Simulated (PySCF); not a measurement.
Run report: PF$_{5}$, single-point calculation

System: PF$_{5}$, SMILES FP(F)(F)(F)F.
Method: PBE0/cc-pVDZ, RKS (PySCF 2.14.0).

The geometry comes from this level: GFN2-xTB.

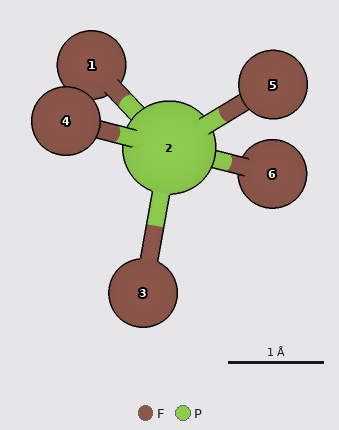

Figure 1. The structure (ball-and-stick view, seen at a tilt; atoms are numbered from 1 in the order of the input).

Input (job.py)
```python
# FP(F)(F)(F)F
from pyscf import gto, dft

molecule = gto.M(
    atom='mol.xyz',
    max_memory=1860,
    basis='cc-pvdz',
    verbose=3,
)

mf = dft.RKS(molecule)
mf.xc = 'pbe0'
mf.grids.level = 5
mf.conv_tol = 1e-10
mf.kernel()
if not mf.converged:
    mf = mf.newton().run(mf.mo_coeff, mf.mo_occ)

e_final = mf.e_tot
print(f'total energy: {e_final:.8f} hartree')
```

File mol.xyz
```
6
F5P
F     -0.028740    -1.201520     0.992810
P     -0.000680     0.000150    -0.000180
F     -1.328670     0.538480    -0.615080
F      0.154780    -1.010300    -1.217270
F      1.358380     0.664300    -0.378660
F     -0.155070     1.008900     1.218380
```

Hardware: 1 thread of Intel Xeon @ 2.70GHz, 189 GiB of memory available, shared host.

Command:
```bash
OMP_NUM_THREADS=1 python job.py
```

Log
```
converged SCF energy = -840.092984919451
total energy: -840.09298492 hartree
```

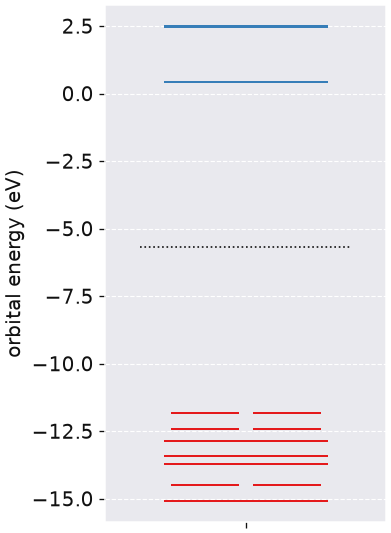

Figure 2. Orbital energies near the frontier; the dotted line parts filled from empty levels, and levels within 0.02 eV of each other stand side by side. Highest filled −11.82 eV, lowest empty 0.43 eV, 12.25 eV apart.

Results in brief

| quantity | value |
| --- | --- |
| outcome | converged |
| total energy | −840.092985 hartree |
| basis functions | 88 |
| HOMO | −11.82 eV |
| LUMO | 0.43 eV |
| dipole moment | 0.01 D |
| wall time | 23 s |
| peak memory | 0.46 GiB |
